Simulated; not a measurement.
# The I–V curve of a HfB2/Li2O/ZrB2 junction, part 2 of 4

Aim: the current through HfB2/Li2O/ZrB2 at finite bias, with the potential solved under that bias. The lower electrode is HfB2 AlB2(0001), the upper one ZrB2 AlB2(0001); the barrier is Li2O fluorite(111) (whole trilayers). In the first transport cell, after relaxation, the nearest pair of electrode and barrier is Hf–Li at 3.40 Å, at a slant, at the lower face and B–Li at 2.59 Å, along the normal, at the upper one. All share a net of side 3.274 Å, which strains the lower electrode by +3.9 %, the upper one by +3.0 % and the barrier by +0.0 %, against typed lattice constants near PBE's. The first steps treat the bulk electrodes alone.

PBE DFT, plane waves, PAW files (the session's first sound run).

So far: Set-up; The strained electrode, electrode HfB2 AlB2(0001); The strained electrode, electrode ZrB2 AlB2(0001).

### 4. Relaxation

System of this step: HfB2/Li2O/ZrB2. The cell holds 21 atoms: 8 B, 2 Hf, 6 Li, 3 O and 2 Zr. Cell: a = 3.274 Å, b = 3.274 Å, c = 37.590 Å, α = 90.0°, β = 90.0°, γ = 120.0°. Vacuum lies along c.

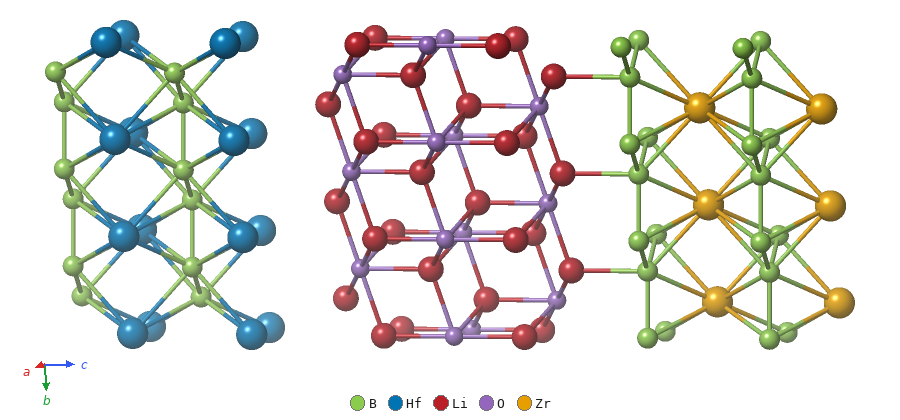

The cell of this step (boron green, hafnium blue, lithium red, oxygen purple, zirconium orange). 1×3×1 cells are drawn. Some periodic images of atoms are drawn too.

Tunnelling depends exponentially on distance, so the interfaces are relaxed first. A short slab in vacuum serves: only the barrier and the layers next to it are taken over, and later cells can add or drop layers in the barrier's middle. The dipole correction removes the field that unlike faces would set up across the vacuum.

File input.yaml:

```yaml
crystal:
  lattice:
    - [3.274, 0.0, 0.0]
    - [-1.637, 2.835367172, 0.0]
    - [0.0, 0.0, 37.5899985993]
  atoms:
    - { symbol: B, position: [0.33333333, 0.66666667, 0.2128225671] }
    - { symbol: B, position: [0.66666667, 0.33333333, 0.2128225671] }
    - { symbol: Hf, position: [0.0, 0.0, 0.2579653077] }
    - { symbol: B, position: [0.33333333, 0.66666667, 0.3031080483] }
    - { symbol: B, position: [0.66666667, 0.33333333, 0.3031080483] }
    - { symbol: Hf, position: [0.0, 0.0, 0.3482507889] }
    - { symbol: Li, position: [0.33333333, 0.66666667, 0.4129420159] }
    - { symbol: O, position: [0.66666667, 0.33333333, 0.4307198638] }
    - { symbol: Li, position: [0.0, 0.0, 0.4484977116] }
    - { symbol: Li, position: [0.66666667, 0.33333333, 0.4840534074] }
    - { symbol: O, position: [0.0, 0.0, 0.5018312552] }
    - { symbol: Li, position: [0.33333333, 0.66666667, 0.5196091031] }
    - { symbol: Li, position: [0.0, 0.0, 0.5551647988] }
    - { symbol: O, position: [0.33333333, 0.66666667, 0.5729426467] }
    - { symbol: Li, position: [0.66666667, 0.33333333, 0.5907204945] }
    - { symbol: B, position: [0.66666667, 0.33333333, 0.6484486159] }
    - { symbol: B, position: [0.0, 0.0, 0.6484486159] }
    - { symbol: Zr, position: [0.33333333, 0.66666667, 0.6946915549] }
    - { symbol: B, position: [0.66666667, 0.33333333, 0.7409344939] }
    - { symbol: B, position: [0.0, 0.0, 0.7409344939] }
    - { symbol: Zr, position: [0.33333333, 0.66666667, 0.7871774329] }
kpoints:
  mp_grid: { grid: [8, 8, 1] }
scf:
  occupations: { method: fermi_dirac, width: 0.1 }
  max_iter: 150
hamiltonian:
  xc: pbe
efield:
  axis: 3
  dipole_correction: true
relax:
  f_tol: 0.04
  max_steps: 60
output:
  forces: true
```

Launch:

```
dft run input.yaml --threads 4 --pin off --max-ram 16384MiB --backend cpu --events-out ev --progress --plain --runs-dir out
```

Numbers of over 12 decimals in the logs are rounded to 6 here.

The log of the run:

```text
[...]
Crystal: 21 atoms, lattice volume = 348.948 Å³
Basis set: ecut = 420 eV, 6929 PW (Γ), exchange–correlation on 48×48×512 points (8 copies of the dense FFT grid, shifted against one another)
Bands: 89, of which v1, the nominal top of the filled ones, is band 68 counted from 1 (67 counted from 0)
Symmetry: 6 space group operations
[...]
k-points: 10 of 64 (time reversal used)
[...]
SCF iter   1: F=—  HF=-43999.791883 eV  |F-HF|=—  |Δ(HF+E_count)|=         —  Δρ=7.55e-3  dr2=1.54e1  ethr=1.77e-3  p=0.054 e·Å  D=2.78e-2 V/Å  ΔV_dip=-1.04 eV  dr2_dipole=8.93e0  V_vac-E_F(+/−)=5.10/6.14 eV  ⟨swp⟩=7.5  Hψ=3781  notcnv=0  defer=30
efield: sawtooth ramp at fractional position 0.9500 (placed from the atoms, in the widest stretch of the axis that holds none; the zero of the levels goes with the place), width 0.1000; the density the first Hamiltonian is built on has a dipole p = 0.054 e·Å; the dipole correction subtracts the counter field D = 2.78e-2 V/Å, which shifts the + side's vacuum level by -1.04 eV against the − side's; the planar-averaged density in the ramp window peaks in size at 1.4e-4 e/Å³
[...]
SCF iter   2: F=—  HF=-43999.671979 eV  |F-HF|=—  |Δ(HF+E_count)|=   1.20e-1  Δρ=4.99e-3  dr2=5.74e0  ethr=1.77e-3  p=0.080 e·Å  D=4.12e-2 V/Å  ΔV_dip=-1.55 eV  dr2_dipole=2.75e0  V_vac-E_F(+/−)=4.56/6.11 eV  ⟨swp⟩=2.2  Hψ=1129  notcnv=0  defer=59
[...]
SCF iter   8: F=-43999.641119 eV  HF=-43999.641125 eV  |F-HF|=6.17e-6  |Δ(HF+E_count)|=   3.35e-7  Δρ=1.69e-5  dr2=4.07e-6  ethr=2.94e-8  p=0.089 e·Å  D=4.60e-2 V/Å  ΔV_dip=-1.73 eV  dr2_dipole=2.73e-6  V_vac-E_F(+/−)=4.38/6.11 eV  ⟨swp⟩=4.8  Hψ=3051  notcnv=0
WARN: efield: at this solve's end the planar-averaged density reaches 2.05e-5 e/Å³ inside the ramp window [0.9234, 0.0766] (bound 1e-5 e/Å³); the window's nearer edge stands 5.12 Å from this solve's nearest atom along the axis. Its work functions, free energy, forces, stress, dipole, levels and responses can be off, and this figure does not tell by how much. A short vacuum, a low `basis.ecutwfc` or `basis.ecutrho_ratio` and negative occupations (`scf.occupations.method`) can put density there. See the manual's quickstart, § The vacuum guard
SCF 1 converged in 8 iterations: F = -43999.641119 eV  dr2 = 4.07e-6
[...]
relax step   1: F+E_penalty+E_count = -43999.64111932 eV  Δ(F+E_penalty+E_count) = +0.000e0 eV  max|allowed force component| = 1.479e0 eV/Å  Δτ_max = 0.0000 Å  (8 SCF iters, dr2 threshold 4.00e-5 eV, accepted)
[...]
SCF iter   1: F=—  HF=-44000.226845 eV  |F-HF|=—  |Δ(HF+E_count)|=         —  Δρ=1.13e-2  dr2=4.31e0  ethr=3.10e-3  p=0.089 e·Å  D=4.60e-2 V/Å  ΔV_dip=-1.73 eV  dr2_dipole=2.02e0  V_vac-E_F(+/−)=4.34/6.07 eV  ⟨swp⟩=4.2  Hψ=2289  notcnv=0  defer=42
efield: sawtooth ramp at fractional position 0.9500 (handed on by an earlier solve), width 0.1000; the density the first Hamiltonian is built on has a dipole p = 0.089 e·Å; the dipole correction subtracts the counter field D = 4.60e-2 V/Å, which shifts the + side's vacuum level by -1.73 eV against the − side's; the planar-averaged density in the ramp window peaks in size at 1.8e-5 e/Å³
[...]
SCF iter   2: F=—  HF=-44000.012666 eV  |F-HF|=—  |Δ(HF+E_count)|=   2.14e-1  Δρ=5.33e-3  dr2=4.01e-1  ethr=3.10e-3  p=0.081 e·Å  D=4.18e-2 V/Å  ΔV_dip=-1.57 eV  dr2_dipole=3.11e-2  V_vac-E_F(+/−)=4.29/5.86 eV  ⟨swp⟩=2.0  Hψ=1329  notcnv=0  defer=68
[...]
SCF iter   7: F=-43999.972305 eV  HF=-43999.972322 eV  |F-HF|=1.71e-5  |Δ(HF+E_count)|=   2.53e-5  Δρ=3.78e-5  dr2=1.43e-5  ethr=7.35e-8  p=0.070 e·Å  D=3.64e-2 V/Å  ΔV_dip=-1.37 eV  dr2_dipole=4.37e-6  V_vac-E_F(+/−)=4.42/5.79 eV  ⟨swp⟩=3.9  Hψ=3471  notcnv=0
[...]
SCF 2 converged in 7 iterations: F = -43999.972305 eV  dr2 = 1.43e-5
[...]
relax step   2: F+E_penalty+E_count = -43999.97230506 eV  Δ(F+E_penalty+E_count) = -3.312e-1 eV  max|allowed force component| = 5.007e-1 eV/Å  Δτ_max = 0.1974 Å  (7 SCF iters, dr2 threshold 1.00e-4 eV, accepted)
SCF iter   1: F=—  HF=-44000.361854 eV  |F-HF|=—  |Δ(HF+E_count)|=         —  Δρ=1.31e-2  dr2=1.36e1  ethr=3.10e-3  p=0.070 e·Å  D=3.64e-2 V/Å  ΔV_dip=-1.37 eV  dr2_dipole=3.15e0  V_vac-E_F(+/−)=4.43/5.79 eV  ⟨swp⟩=4.5  Hψ=2385  notcnv=0  defer=37
[...]
SCF iter   8: F=-44000.077103 eV  HF=-44000.077116 eV  |F-HF|=1.35e-5  |Δ(HF+E_count)|=   1.12e-6  Δρ=2.11e-5  dr2=8.64e-6  ethr=1.15e-8  p=0.075 e·Å  D=3.88e-2 V/Å  ΔV_dip=-1.46 eV  dr2_dipole=7.10e-6  V_vac-E_F(+/−)=4.40/5.85 eV  ⟨swp⟩=5.5  Hψ=3265  notcnv=0
[...]
SCF 3 converged in 8 iterations: F = -44000.077103 eV  dr2 = 8.64e-6
relax step   3: F+E_penalty+E_count = -44000.07710276 eV  Δ(F+E_penalty+E_count) = -1.048e-1 eV  max|allowed force component| = 2.491e-1 eV/Å  Δτ_max = 0.1933 Å  (8 SCF iters, dr2 threshold 1.57e-5 eV, accepted)
[...]
relax step   4: F+E_penalty+E_count = -44000.11906934 eV  Δ(F+E_penalty+E_count) = -4.197e-2 eV  max|allowed force component| = 1.126e-1 eV/Å  Δτ_max = 0.1802 Å  (9 SCF iters, dr2 threshold 7.11e-6 eV, accepted)
[...]
relax step   5: F+E_penalty+E_count = -44000.11855485 eV  Δ(F+E_penalty+E_count) = +5.145e-4 eV  max|allowed force component| = 1.889e-1 eV/Å  Δτ_max = 0.1140 Å  (9 SCF iters, dr2 threshold 2.59e-6 eV, rejected (line search))
[...]
relax step   6: F+E_penalty+E_count = -44000.12709519 eV  Δ(F+E_penalty+E_count) = -8.026e-3 eV  max|allowed force component| = 2.829e-2 eV/Å  Δτ_max = 0.0551 Å  (10 SCF iters, accepted)
[...]
SCF iter  10: F=-44000.129354 eV  HF=-44000.129354 eV  |F-HF|=1.26e-8  |Δ(HF+E_count)|=   2.70e-8  Δρ=1.99e-6  dr2=2.22e-8  ethr=7.35e-11  p=0.077 e·Å  D=3.99e-2 V/Å  ΔV_dip=-1.50 eV  dr2_dipole=7.89e-9  V_vac-E_F(+/−)=4.38/5.88 eV  ⟨swp⟩=5.8  Hψ=3179  notcnv=0
[...]
SCF 7 converged in 10 iterations: F = -44000.129354 eV  dr2 = 2.22e-8
relax step   7: F+E_penalty+E_count = -44000.12935357 eV  Δ(F+E_penalty+E_count) = -2.258e-3 eV  max|allowed force component| = 1.647e-2 eV/Å  Δτ_max = 0.0605 Å  (10 SCF iters, accepted)
SCF converged after 10 iterations
Free energy (F): -44000.129354 eV
[...]
Internal energy: -43999.833946 eV  (E = F + TS)
E sigma→0 (E₀):  -43999.981650 eV
Entropy (-TS):   -0.295408 eV (-14.067 meV/atom)
Fermi energy:    4.781154 eV
Dipole field:    D = 0.039836 V/Å  (p = 0.076820 e·Å, saw-weighted, corrected)
Work function:   Φ+ = 4.3803 eV   Φ− = 5.8786 eV
Levels:          The Fermi level and band energies are counted from a zero that moves with the ramp; work functions are not
Vacuum region:   at the solve's end the planar-averaged density reaches 4.97e-5 e/Å³ inside the ramp window [0.9234, 0.0766] (bound 1e-5 e/Å³)
[...]
--- Forces (eV/Å), atoms counted from 1 ---
  atom   1  B     -0.00000000    -0.00000000    -0.00034221
  atom   2  B      0.00000000     0.00000000    -0.00136571
  atom   3  Hf    -0.00000000    -0.00000000    -0.01646958
  atom   4  B     -0.00000000    -0.00000000     0.00599261
  atom   5  B      0.00000000     0.00000000     0.00507465
  atom   6  Hf     0.00000000     0.00000000    -0.00099117
  atom   7  Li    -0.00000000    -0.00000000    -0.00828027
  atom   8  O     -0.00000000    -0.00000000     0.00870856
  atom   9  Li     0.00000000     0.00000000    -0.00202156
  atom  10  Li    -0.00000000    -0.00000000    -0.00981976
  atom  11  O     -0.00000000    -0.00000000     0.01553768
  atom  12  Li     0.00000000     0.00000000     0.00247519
  atom  13  Li    -0.00000000    -0.00000000     0.00218733
  atom  14  O     -0.00000000    -0.00000000    -0.00770444
  atom  15  Li     0.00000000     0.00000000    -0.00005153
  atom  16  B     -0.00000000    -0.00000000     0.01361318
  atom  17  B      0.00000000     0.00000000     0.00485832
  atom  18  Zr     0.00000000     0.00000000     0.00323365
  atom  19  B     -0.00000000    -0.00000000    -0.00106971
  atom  20  B      0.00000000     0.00000000     0.00198305
  atom  21  Zr    -0.00000000     0.00000000    -0.01561510
  max |Σ_I F_I| component: 6.68e-5 eV/Å
--- Relaxed structure (7 steps of the walk, 6 accepted, 0 SCFs on fresh bases) ---
  F+E_penalty+E_count = -44000.12935357 eV   max|allowed force component| = 1.647e-2 eV/Å
  atoms:
    - { symbol: B, position: [0.333333, 0.666667, 0.203882] }
    - { symbol: B, position: [0.666667, 0.333333, 0.203976] }
    - { symbol: Hf, position: [-1.0569855621287013e-17, 0, 0.245527] }
    - { symbol: B, position: [0.333333, 0.666667, 0.292530] }
    - { symbol: B, position: [0.666667, 0.333333, 0.292871] }
    - { symbol: Hf, position: [-9.615628867182341e-18, 0, 0.336936] }
    - { symbol: Li, position: [0.333333, 0.666667, 0.412044] }
    - { symbol: O, position: [0.666667, 0.333333, 0.428585] }
    - { symbol: Li, position: [-8.48798807231456e-19, 0, 0.447499] }
    - { symbol: Li, position: [0.666667, 0.333333, 0.484233] }
    - { symbol: O, position: [-1.9010387870986886e-18, 0, 0.499594] }
    - { symbol: Li, position: [0.333333, 0.666667, 0.519319] }
    - { symbol: Li, position: [6.220975077982343e-19, 0, 0.555897] }
    - { symbol: O, position: [0.333333, 0.666667, 0.570948] }
    - { symbol: Li, position: [0.666667, 0.333333, 0.592995] }
    - { symbol: B, position: [0.666667, 0.333333, 0.661839] }
    - { symbol: B, position: [1.0847109604280408e-17, 0, 0.661213] }
    - { symbol: Zr, position: [0.333333, 0.666667, 0.704605] }
    - { symbol: B, position: [0.666667, 0.333333, 0.752220] }
    - { symbol: B, position: [9.47643035661265e-18, 0, 0.752086] }
    - { symbol: Zr, position: [0.333333, 0.666667, 0.796397] }
```

Elapsed: 61 s, on 4 threads of Arm Neoverse V1, shared host; peak memory 1.1 GiB.

Step by step:

```tsv
step	energy less that of the first step (eV)	largest force component (eV/Å)
1	0.0000	1.4788
2	-0.3312	0.5007
3	-0.4360	0.2491
4	-0.4780	0.1126
5	-0.4774	0.1889
6	-0.4860	0.0283
7	-0.4882	0.0165
```

Relaxation step 5 was tried and not accepted.

Forces are held to the 6 operations that the run works with; a distortion that breaks them can't arise in this run.

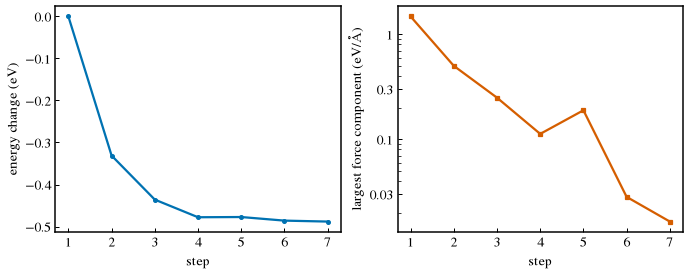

Energy and largest force along the relaxation.

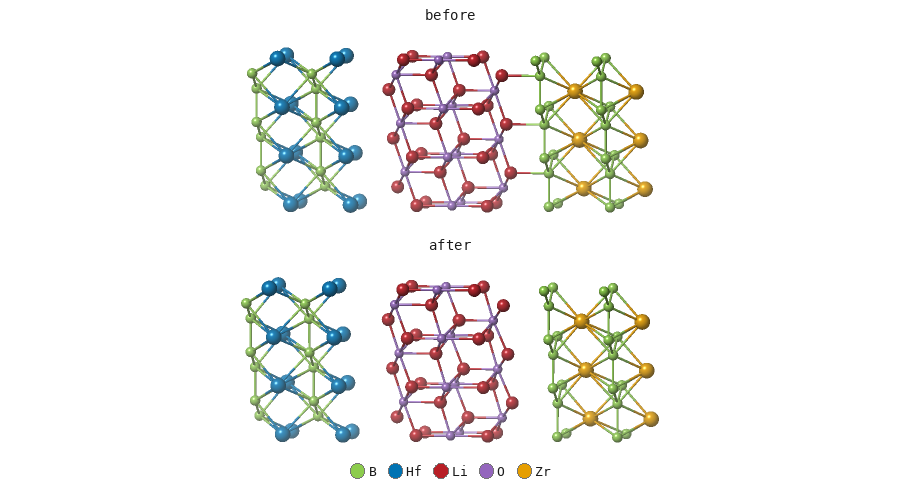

Before and after, at one scale.

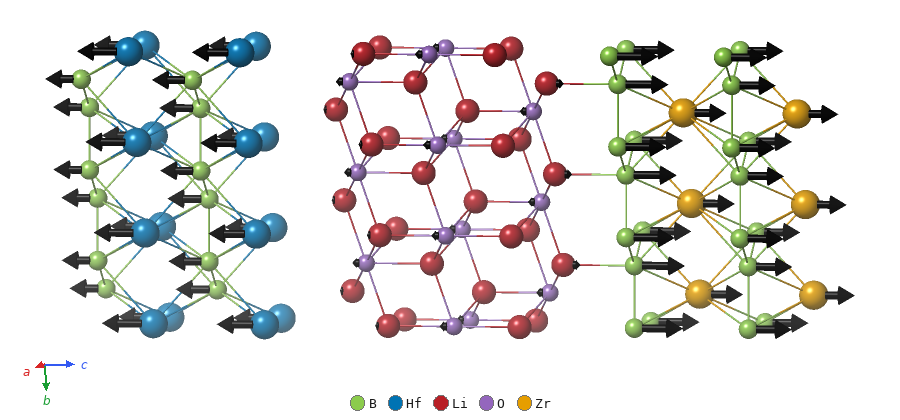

Displacements in the relaxation, exaggerated; the longest in the cell stands for 0.50 Å. 1×3×1 cells are drawn. Some periodic images of atoms are drawn too.

The atoms that moved most (Å):

```tsv
atom	dx	dy	dz	length
B16	0.000	0.000	0.503	0.503
B17	0.000	0.000	0.480	0.480
Hf3	0.000	0.000	-0.468	0.468
Hf6	0.000	0.000	-0.425	0.425
B19	0.000	0.000	0.424	0.424
B20	0.000	0.000	0.419	0.419
B4	0.000	0.000	-0.398	0.398
B5	0.000	0.000	-0.385	0.385
```

Numbers from this step:

```yaml
free_energy: -44000.1294 eV
fermi_energy: 4.781 eV
```

The largest force component on a free atom ends at 0.016 eV/Å. At one or more of this run's solves the program warned of density in the dipole ramp over its bound, where dipole, forces and levels can be off.

(Part 2 of 4 ends here.)

[Logs are printed without paths, hosts, clocks, repeated set-up lines and the standing remarks that a program may print on its own settings, such as how far it seeks lower states.]

[Hosts, paths, dates, database ids (printed as entryN), source tags and the programs' standing remarks are cut or masked in the printed files.]
